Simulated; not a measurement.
# ZnTe2H2: complex band structure, part 3 of 3

Aim: relax a made-up compound, ZnTe2H2, and see how good a tunnel barrier it would be. It is built by putting Zn for Cd, Te for O in the CdH2O2 structure of space group P-3m1, with the volume rescaled by atomic radii. The parent structure comes from the Materials Project.

PBE DFT, plane waves, PAW files (the session's first sound run).

So far, gap on path (eV): step 3 (band edges) 0.633.

The structure was built from a prototype and need not be the compound's stable phase.

## (6) Complex bands, plane (100), k-mesh 6×4×6

Level of this step: PBE DFT, plane waves, PAW files; complex bands by layer matching along the plane's normal.

The same for the (100) plane, at (0, 0), (0, -0.0391) and (0.2865, -0.0391), to see how the decay depends on direction.

Contents of input.yaml:

```yaml
crystal:
  lattice:
    - [4.454684708, 0.0, 0.0]
    - [0.0, 7.479271587, 0.0]
    - [2.227342354, 0.0, 3.857870123]
  atoms:
    - { symbol: Zn, position: [0.0, 0.0, 0.0] }
    - { symbol: H, position: [0.6666666667, 0.5940758743, 0.6666666667] }
    - { symbol: H, position: [0.3333333333, 0.4059241257, 0.3333333333] }
    - { symbol: Te, position: [0.6666666667, 0.8195866043, 0.6666666667] }
    - { symbol: Te, position: [0.3333333333, 0.1804133957, 0.3333333333] }
kpoints:
  mp_grid: { grid: [6, 4, 6] }
scf:
  occupations: { method: fixed }
hamiltonian:
  xc: pbe
output:
  eigenvalues: true
  transmission:
    leads: [[0, 0]]
    kpoints: [[0.0, 0.0], [0.0, -0.0391], [0.2865, -0.0391]]
    e_range: [-1.0, 1.63]
    de: 0.07
```

Started as:

```sh
dft run input.yaml --threads 2 --pin off --max-ram 4096MiB --backend cpu --events-out ev --progress --plain --runs-dir out
```

Numbers of over 12 decimals in the logs are rounded to 6 here.

The log of the run:

```text
[...]
Crystal: 5 atoms, lattice volume = 128.536 Å³
Basis set: ecut = 420 eV, 2563 PW (Γ)
Bands: 28, of which v1, the nominal top of the filled ones, is band 23 counted from 1 (22 counted from 0)
Symmetry: 12 space group operations
[...]
k-points: 24 of 144
[...]
SCF iter   1: F=—  HF=-17310.105146 eV  |F-HF|=—  |Δ(HF+E_count)|=         —  Δρ=2.91e-3  dr2=1.53e-2  ethr=1.77e-3  ⟨swp⟩=5.0  Hψ=2691  notcnv=0  defer=68
[...]
SCF iter   8: F=-17310.102897 eV  HF=-17310.102897 eV  |F-HF|=3.81e-8  |Δ(HF+E_count)|=   7.19e-7  Δρ=3.10e-6  dr2=1.76e-8  ethr=2.17e-10  ⟨swp⟩=10.3  Hψ=2877  notcnv=0
SCF 1 converged in 8 iterations: F = -17310.102897 eV  dr2 = 1.76e-8
[...]
transmission: 5 of 15 steps passed
transmission: 10 of 15 steps passed
transmission: 15 of 15 steps passed
SCF converged after 8 iterations
Free energy (F): -17310.102897 eV
[...]
Internal energy: -17310.102897 eV  (E = F + TS)
E sigma→0 (E₀):  -17310.102897 eV
Fermi energy:    4.285117 eV
[...]
--- Band table (eV; the first three rows and the last of 24) ---
  k-point 0: bands = [... 19 lower, 3.7081, 3.7081, 3.7805, 3.7805, 4.9244, 6.5768, 7.5981, 8.8647, ... 1 higher]
  k-point 1: bands = [... 19 lower, 2.1070, 2.9666, 3.1800, 4.2188, 6.0585, 6.9784, 7.6748, 9.0628, ... 1 higher]
  k-point 2: bands = [... 19 lower, 1.2090, 2.2431, 2.3189, 4.2851, 5.9355, 7.0679, 8.4244, 9.2002, ... 1 higher]
  k-point 23: bands = [... 19 lower, -0.4841, 2.3838, 2.8056, 2.8056, 7.1933, 7.2526, 7.2526, 10.0399, ... 1 higher]
--- Transmission ---
  basis      : 299 plane waves across, 5 finite elements along
  points     : 3, as listed
[...]
crystal 0  : H2Te2Zn1, at the sites [0, 0], period 3.8579 Å: whole cells are its period
[...]
channels       : 0.000000e0 a spin
[...]
slowest decay  : 0.0754 /Å at (0.0000, 0.0000)
```

It took 66 s on 2 threads of Arm Neoverse V2, shared host; peak memory 0.89 GiB.

This step gave:

* decay constant at the filling level, zone centre: 0.07536 Å⁻¹
* decay constant at the filling level, slowest listed point: 0.0754 Å⁻¹

K parallel (0, 0); values up to 1.5 1/Å, a degenerate pair printed once or twice; energies at which all values exceed this have no row. The Im kz of the slowest decaying states by energy, zero at the highest filled level on the SCF mesh:

| energy (eV) | decay 1 (Å⁻¹) | decay 2 (Å⁻¹) | decay 3 (Å⁻¹) | decay 4 (Å⁻¹) |
| --- | --- | --- | --- | --- |
| -1.00 | 0.690 | 0.773 | 0.998 | 1.03 |
| -0.79 | 0.654 | 0.711 | 1.01 | 1.01 |
| -0.51 | 0.00745 | 0.00966 | 0.605 | 0.607 |
| -0.30 | 0.0839 | 0.498 | 0.569 | 0.955 |
| -0.09 | 0.0935 | 0.131 | 0.285 | 0.530 |
| -0.02 | 0.0913 | 0.145 | 0.517 | 0.925 |
| 0.19 | 0.0844 | 0.172 | 0.298 | 0.475 |
| 0.40 | 0.0687 | 0.188 | 0.375 | 0.430 |
| 0.68 | 0.198 | 0.360 | 0.431 | 0.838 |
| 0.89 | 0.199 | 0.296 | 0.456 | 0.811 |
| 1.10 | 0.195 | 0.213 | 0.474 | 0.783 |
| 1.38 | 0.183 | 0.490 | 0.746 | 0.764 |
| 1.59 | 0.168 | 0.497 | 0.717 | 0.717 |

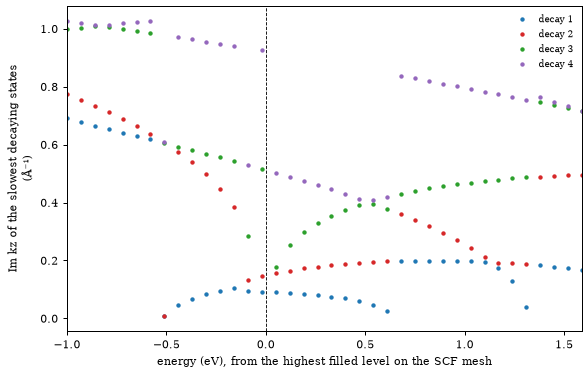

Im kz of the slowest decaying states against energy.

K parallel (0, 0). Re kz of states that move upwards against energy, zero at the highest filled level on the SCF mesh:

| energy (eV) | channel 1 (Å⁻¹) | channel 2 (Å⁻¹) | channel 3 (Å⁻¹) |
| --- | --- | --- | --- |
| -1.0000 | -0.243 | -0.163 | -0.0969 |
| -0.7200 | -0.163 | -0.0652 | -0.0471 |
| -0.5100 | -0.0743 | - | - |
| -0.2300 | 0.143 | - | - |
| -0.0200 | -0.684 | 0.344 | - |
| 0.2600 | - | - | - |
| 0.4700 | - | - | - |
| 0.7500 | 0.0550 | - | - |
| 1.0300 | 0.116 | - | - |
| 1.2400 | 0.157 | - | - |
| 1.5200 | -0.605 | 0.213 | - |

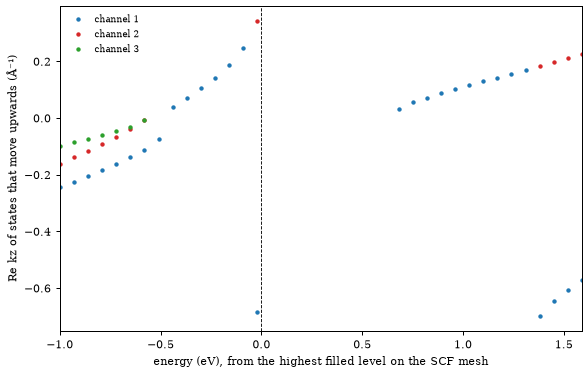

Re kz of states that move upwards, plotted against energy.

K parallel (0, -0.0391); values up to 1.5 1/Å, a degenerate pair printed once or twice; energies at which all values exceed this have no row. Im kz of the slowest decaying states against energy, zero at the highest filled level on the SCF mesh:

| energy (eV) | decay 1 (Å⁻¹) | decay 2 (Å⁻¹) | decay 3 (Å⁻¹) | decay 4 (Å⁻¹) |
| --- | --- | --- | --- | --- |
| -1.0000 | 0.690 | 0.772 | 0.967 | 1.02 |
| -0.7200 | 0.641 | 0.687 | 0.989 | 0.99 |
| -0.5100 | 0.00721 | 0.00924 | 0.605 | 0.606 |
| -0.2300 | 0.0936 | 0.0982 | 0.447 | 0.556 |
| -0.0200 | 0.0923 | 0.145 | 0.517 | 0.911 |
| 0.2600 | 0.0817 | 0.179 | 0.328 | 0.332 |
| 0.4700 | 0.0616 | 0.192 | 0.391 | 0.394 |
| 0.7500 | 0.199 | 0.340 | 0.439 | 0.442 |
| 1.0300 | 0.197 | 0.244 | 0.467 | 0.470 |
| 1.2400 | 0.128 | 0.190 | 0.481 | 0.484 |
| 1.5200 | 0.174 | 0.493 | 0.496 | 0.709 |

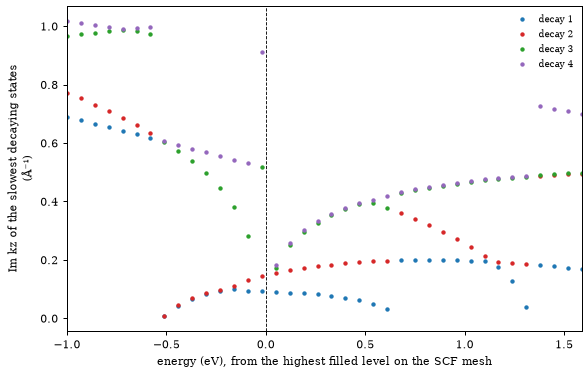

Im kz of the slowest decaying states against energy.

K parallel (0, -0.0391). The Re kz of states that move upwards by energy, zero at the highest filled level on the SCF mesh:

| energy (eV) | channel 1 (Å⁻¹) | channel 2 (Å⁻¹) | channel 3 (Å⁻¹) |
| --- | --- | --- | --- |
| -1.0000 | -0.245 | -0.162 | -0.0972 |
| -0.7200 | -0.164 | -0.0643 | -0.0476 |
| -0.5100 | -0.0741 | - | - |
| -0.2300 | 0.145 | - | - |
| -0.0200 | -0.679 | 0.353 | - |
| 0.2600 | - | - | - |
| 0.4700 | - | - | - |
| 0.7500 | 0.0523 | - | - |
| 1.0300 | 0.114 | - | - |
| 1.2400 | 0.155 | - | - |
| 1.5200 | -0.614 | 0.212 | - |

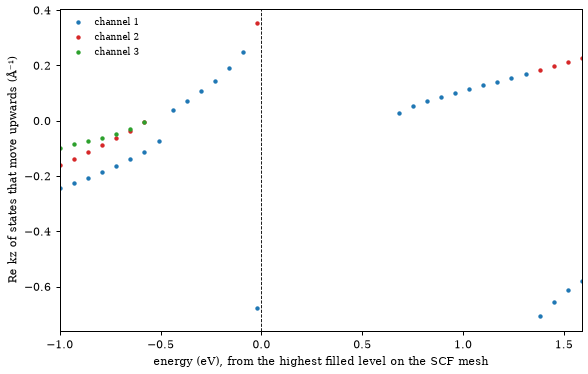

Re kz of states that move upwards against energy.

K parallel (0.2865, -0.0391); values up to 1.5 1/Å, a degenerate pair printed once or twice; energies at which all values exceed this have no row. The Im kz of the slowest decaying states by energy, zero at the highest filled level on the SCF mesh:

| energy (eV) | decay 1 (Å⁻¹) | decay 2 (Å⁻¹) | decay 3 (Å⁻¹) | decay 4 (Å⁻¹) |
| --- | --- | --- | --- | --- |
| -1.00 | 0.292 | 0.293 | 0.734 | 1.00 |
| -0.79 | 0.307 | 0.309 | 0.723 | 0.997 |
| -0.51 | 0.0153 | 0.314 | 0.318 | 0.706 |
| -0.30 | 0.314 | 0.319 | 0.693 | 0.981 |
| -0.09 | 0.311 | 0.316 | 0.678 | 0.973 |
| -0.02 | 0.309 | 0.314 | 0.673 | 0.970 |
| 0.19 | 0.111 | 0.114 | 0.301 | 0.307 |
| 0.40 | 0.155 | 0.159 | 0.291 | 0.298 |
| 0.68 | 0.190 | 0.195 | 0.272 | 0.280 |
| 0.89 | 0.207 | 0.213 | 0.253 | 0.262 |
| 1.10 | 0.221 | 0.226 | 0.228 | 0.237 |
| 1.38 | 0.178 | 0.187 | 0.239 | 0.240 |
| 1.59 | 0.126 | 0.141 | 0.240 | 0.241 |

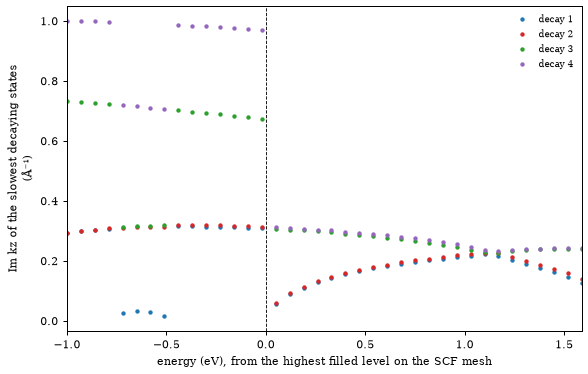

Im kz of the slowest decaying states against energy.

At the listed wavevectors the last open channel is at -0.02 eV and the next at +0.68 eV on the grid. At +0.33 eV, the grid energy nearest the filling level (the middle of the gap on the SCF mesh), the slowest state at the listed wavevectors decays with κ = 0.0754 Å⁻¹, its amplitude falling by e over 13 Å; the first such run, plane (001), gave 0.171 Å⁻¹.

## (7) Band edges at another level, cutoff 500 eV

This step: r2SCAN DFT, plane waves, PAW files.

The edges again with r2SCAN, at the same atoms. Against that run the cutoff is 500 eV against 420.

Contents of input.yaml:

```yaml
crystal:
  lattice:
    - [4.4546847078, 0.0, 0.0]
    - [-2.2273423539, 3.8578701228, 0.0]
    - [0.0, 0.0, 7.4792715871]
  atoms:
    - { symbol: Zn, position: [0.0, 0.0, 0.0] }
    - { symbol: H, position: [0.6666666667, 0.3333333333, 0.5940758743] }
    - { symbol: H, position: [0.3333333333, 0.6666666667, 0.4059241257] }
    - { symbol: Te, position: [0.6666666667, 0.3333333333, 0.8195866043] }
    - { symbol: Te, position: [0.3333333333, 0.6666666667, 0.1804133957] }
kpoints:
  mp_grid: { grid: [6, 6, 4] }
  band_path: { path: [VBM, CBM], npoints: 30 }
scf:
  occupations: { method: fixed }
hamiltonian:
  xc: r2scan
output:
  eigenvalues: true
```

The log of the run:

```text
[...]
Crystal: 5 atoms, lattice volume = 128.536 Å³
Basis set: ecut = 500 eV, 3249 PW (Γ), exchange–correlation on 144×144×240 points (64 copies of the dense FFT grid, shifted against one another)
Bands: 28, of which v1, the nominal top of the filled ones, is band 23 counted from 1 (22 counted from 0)
Symmetry: 12 space group operations
[...]
k-points: 24 of 144
[...]
SCF iter   1: F=—  HF=-17346.772813 eV  |F-HF|=—  |Δ(HF+E_count)|=         —  Δρ=9.09e-3  dr2=6.09e-2  dr2_τ=8.67e-3  ethr=1.77e-3  ⟨swp⟩=5.0  Hψ=2687  notcnv=0  defer=68
[...]
SCF iter   8: F=-17346.746037 eV  HF=-17346.746037 eV  |F-HF|=3.22e-8  |Δ(HF+E_count)|=   5.55e-7  Δρ=3.12e-6  dr2=2.52e-8  dr2_τ=2.97e-10  ethr=2.17e-10  ⟨swp⟩=10.5  Hψ=2856  notcnv=0
SCF 1 converged in 8 iterations: F = -17346.746037 eV  dr2 = 2.52e-8
[...]
SCF converged after 8 iterations
Free energy (F): -17346.746037 eV
[...]
Internal energy: -17346.746037 eV  (E = F + TS)
E sigma→0 (E₀):  -17346.746037 eV
Fermi energy:    4.033941 eV
[...]
--- Band table (eV; the first three rows and the last of 24) ---
  k-point 0: bands = [... 19 lower, 3.4406, 3.4406, 3.5219, 3.5219, 5.1663, 6.6929, 7.6963, 9.0370, ... 1 higher]
  k-point 1: bands = [... 19 lower, 3.4521, 3.4521, 3.5136, 3.5136, 5.5069, 6.7899, 7.6849, 8.9712, ... 1 higher]
  k-point 2: bands = [... 19 lower, 3.4693, 3.4693, 3.4997, 3.4997, 5.8461, 6.9382, 7.6353, 8.7451, ... 1 higher]
  k-point 23: bands = [... 19 lower, -0.8577, 2.0890, 2.5327, 2.5327, 7.3212, 7.3780, 7.3780, 10.0822, ... 1 higher]
```

The job ended after 23 s (2 threads; peak memory 0.67 GiB; 46 s of CPU time).

Numbers from this step:

- free energy: -17346.7460 eV
- Fermi energy: 4.034 eV
- gap on the k-mesh: 1.132 eV
- gap on path: 1.127 eV, by band count; negative where bands overlap
- direct gap on path: 1.626 eV

The electronic bands at the labelled points (eV, zero at the Fermi level (highest filled level under fixed occupations); v1 is the highest filled band, c1 the lowest empty one):

| point | v4 | v3 | v2 | v1 | c1 | c2 | c3 | c4 |
| --- | --- | --- | --- | --- | --- | --- | --- | --- |
| VBM | -3.02 | -1.86 | -1.80 | 0.01 | 2.20 | 3.03 | 4.46 | 5.15 |
| CBM | -0.59 | -0.59 | -0.51 | -0.51 | 1.13 | 2.66 | 3.66 | 5.00 |

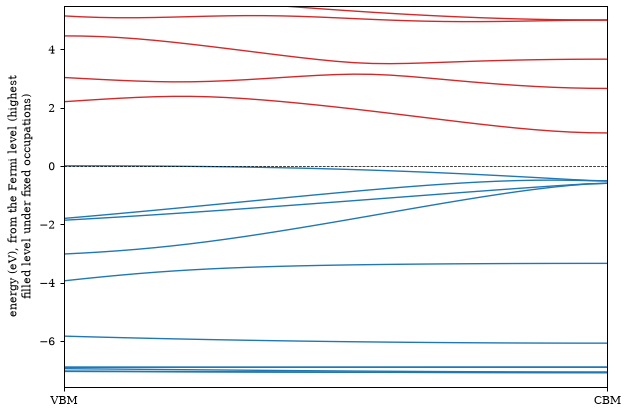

Electronic bands along the path; lines of filled and empty bands in two colours.

The searched edges give 1.13 eV, against 1.13 eV on the mesh.

## (8) Complex bands at another level, cutoff 500 eV

This step: r2SCAN DFT, plane waves, PAW files; complex bands by layer matching along the plane's normal.

The complex bands at that level, over its own gap, at (0, 0) and (0, 0.2865).

Contents of input.yaml:

```yaml
crystal:
  lattice:
    - [4.454684708, 0.0, 0.0]
    - [2.227342354, 3.857870123, 0.0]
    - [0.0, 0.0, 7.479271587]
  atoms:
    - { symbol: Zn, position: [0.0, 0.0, 0.0] }
    - { symbol: H, position: [0.3333333333, 0.3333333333, 0.5940758743] }
    - { symbol: H, position: [0.6666666667, 0.6666666667, 0.4059241257] }
    - { symbol: Te, position: [0.3333333333, 0.3333333333, 0.8195866043] }
    - { symbol: Te, position: [0.6666666667, 0.6666666667, 0.1804133957] }
kpoints:
  mp_grid: { grid: [6, 6, 4] }
scf:
  occupations: { method: fixed }
hamiltonian:
  xc: r2scan
output:
  eigenvalues: true
  transmission:
    leads: [[0, 0]]
    kpoints: [[0.0, 0.0], [0.0, 0.2865]]
    e_range: [-1.0, 2.13]
    de: 0.05
```

The log of the run:

```text
[...]
Crystal: 5 atoms, lattice volume = 128.536 Å³
Basis set: ecut = 500 eV, 3249 PW (Γ), exchange–correlation on 144×144×240 points (64 copies of the dense FFT grid, shifted against one another)
Bands: 28, of which v1, the nominal top of the filled ones, is band 23 counted from 1 (22 counted from 0)
Symmetry: 12 space group operations
[...]
k-points: 24 of 144
[...]
SCF iter   1: F=—  HF=-17346.772795 eV  |F-HF|=—  |Δ(HF+E_count)|=         —  Δρ=9.09e-3  dr2=6.09e-2  dr2_τ=8.67e-3  ethr=1.77e-3  ⟨swp⟩=5.0  Hψ=2687  notcnv=0  defer=68
[...]
SCF iter   8: F=-17346.746037 eV  HF=-17346.746037 eV  |F-HF|=3.23e-8  |Δ(HF+E_count)|=   5.55e-7  Δρ=3.13e-6  dr2=2.52e-8  dr2_τ=2.99e-10  ethr=2.17e-10  ⟨swp⟩=10.5  Hψ=2863  notcnv=0
SCF 1 converged in 8 iterations: F = -17346.746037 eV  dr2 = 2.52e-8
[...]
transmission: 11 of 22 steps passed
transmission: 22 of 22 steps passed
SCF converged after 8 iterations
Free energy (F): -17346.746037 eV
[...]
Internal energy: -17346.746037 eV  (E = F + TS)
E sigma→0 (E₀):  -17346.746037 eV
Fermi energy:    4.033941 eV
[...]
--- Band table (eV; the first three rows and the last of 24) ---
  k-point 0: bands = [... 19 lower, 3.4406, 3.4406, 3.5219, 3.5219, 5.1663, 6.6929, 7.6963, 9.0370, ... 1 higher]
  k-point 1: bands = [... 19 lower, 3.4521, 3.4521, 3.5136, 3.5136, 5.5069, 6.7899, 7.6849, 8.9712, ... 1 higher]
  k-point 2: bands = [... 19 lower, 3.4693, 3.4693, 3.4997, 3.4997, 5.8461, 6.9382, 7.6353, 8.7451, ... 1 higher]
  k-point 23: bands = [... 19 lower, -0.8577, 2.0890, 2.5327, 2.5327, 7.3212, 7.3780, 7.3780, 10.0822, ... 1 higher]
--- Transmission ---
  basis      : 187 plane waves across, 11 finite elements along
  points     : 2, as listed
[...]
crystal 0  : H2Te2Zn1, at the sites [0, 0], period 7.4793 Å: whole cells are its period
[...]
channels       : 0.000000e0 a spin
[...]
slowest decay  : 0.2151 /Å at (0.0000, 0.0000)
```

Wall time 27 s (2 threads); peak memory 0.84 GiB; 53 s of CPU time.

This step gave:

```
level to which the leads are filled                       : 0.5662 eV from the Fermi level
decay constant at the filling level, zone centre          : 0.2151 Å⁻¹
decay constant at the filling level, slowest listed point : 0.2151 Å⁻¹
```

K parallel (0, 0); values up to 1.5 1/Å, a degenerate pair printed once or twice; energies at which all values exceed this have no row. The Im kz of the slowest decaying states by energy, zero at the highest filled level on the SCF mesh:

| energy (eV) | decay 1 (Å⁻¹) | decay 2 (Å⁻¹) | decay 3 (Å⁻¹) | decay 4 (Å⁻¹) |
| --- | --- | --- | --- | --- |
| -1.000 | 0.303 | 0.749 | 0.949 | 0.962 |
| -0.500 | 0.243 | 0.294 | 0.745 | 0.890 |
| 0.000 | 0.270 | 0.803 | 0.826 | 1.23 |
| 0.500 | 0.222 | 0.755 | 0.847 | 1.16 |
| 1.000 | 0.113 | 0.677 | 0.854 | 1.09 |
| 1.500 | 0.584 | 0.844 | 1.02 | - |
| 2.000 | 0.135 | 0.464 | 0.778 | 0.870 |

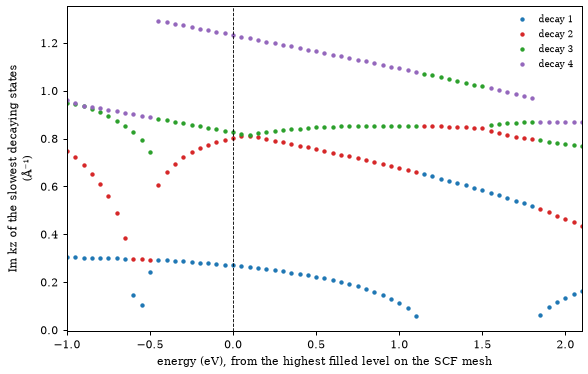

Im kz of the slowest decaying states, plotted against energy.

K parallel (0, 0.2865); values up to 1.5 1/Å, a degenerate pair printed once or twice; energies at which all values exceed this have no row. The Im kz of the slowest decaying states by energy, zero at the highest filled level on the SCF mesh:

| energy (eV) | decay 1 (Å⁻¹) | decay 2 (Å⁻¹) | decay 3 (Å⁻¹) | decay 4 (Å⁻¹) |
| --- | --- | --- | --- | --- |
| -1.0000 | 0.347 | 0.367 | 0.484 | 0.977 |
| -0.7500 | 0.368 | 0.380 | 0.462 | 0.947 |
| -0.5000 | 0.382 | 0.386 | 0.415 | 0.915 |
| -0.2500 | 0.317 | 0.387 | 0.391 | 0.884 |
| 0.0000 | 0.384 | 0.396 | 0.851 | 1.38 |
| 0.2500 | 0.355 | 0.376 | 0.397 | 0.818 |
| 0.5000 | 0.363 | 0.396 | 0.436 | 0.784 |
| 0.7500 | 0.345 | 0.391 | 0.483 | 0.748 |
| 1.0000 | 0.322 | 0.383 | 0.513 | 0.712 |
| 1.2500 | 0.291 | 0.371 | 0.533 | 0.674 |
| 1.5000 | 0.247 | 0.354 | 0.547 | 0.636 |
| 1.7500 | 0.177 | 0.329 | 0.556 | 0.597 |
| 2.0000 | 0.292 | 0.558 | 0.561 | 1.16 |

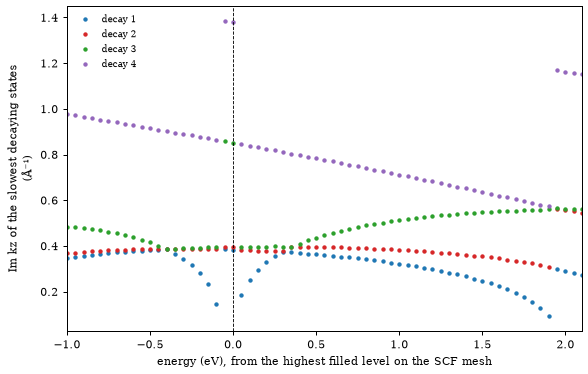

Im kz of the slowest decaying states, plotted against energy.

At the listed wavevectors the last open channel is at +0.00 eV and the next at +1.15 eV on the grid. At +0.55 eV, the grid energy nearest the filling level (the middle of the gap on the SCF mesh), the slowest state at the listed wavevectors decays with κ = 0.215 Å⁻¹, its amplitude falling by e over 4.6 Å; the first such run, plane (001), gave 0.171 Å⁻¹ over as many of its listed wavevectors.

## (9) Summary of results

| Item | Value |
| --- | --- |
| band gap | 0.633 eV |
| least decay constant at mid-gap, normal to (001) | 0.171 Å⁻¹ |
| least decay constant at mid-gap, normal to (100) | 0.0754 Å⁻¹ |
| least decay constant on a mesh, normal to (001) | 0.167 Å⁻¹ |
| least decay constant, r2SCAN | 0.215 Å⁻¹ |

With PBE, the slowest decay at the wavevectors tried is κ = 0.0754 Å⁻¹, normal to (100). Through such a film the transmission near mid-gap falls as exp(−2κd), a factor of ten every 15 Å. The decay depends on direction: 2.3 times faster normal to (001). A free electron under a barrier of half the gap would need a mass of 0.068 mₑ to decay at this rate. With r2SCAN the gap goes from 0.633 to 1.13 eV and the decay constant, over the first 2 listed wavevectors, from 0.171 to 0.215 Å⁻¹. The compound is made up by substitution; its stability against other phases and against distortions of the cell's symmetry was not tested. A semilocal functional narrows gaps, while spin-orbit coupling, left out here, narrows them in compounds of heavy elements, so the error in κ can go either way.

[Logs are printed without paths, hosts, clocks, repeated set-up lines and the standing remarks that a program may print on its own settings, such as how far it seeks lower states.]

[Hosts, paths, dates, database ids (printed as entryN), source tags and the programs' standing remarks are cut or masked in the printed files.]

[New means built here by substitution; the compound itself may be known and measured.]
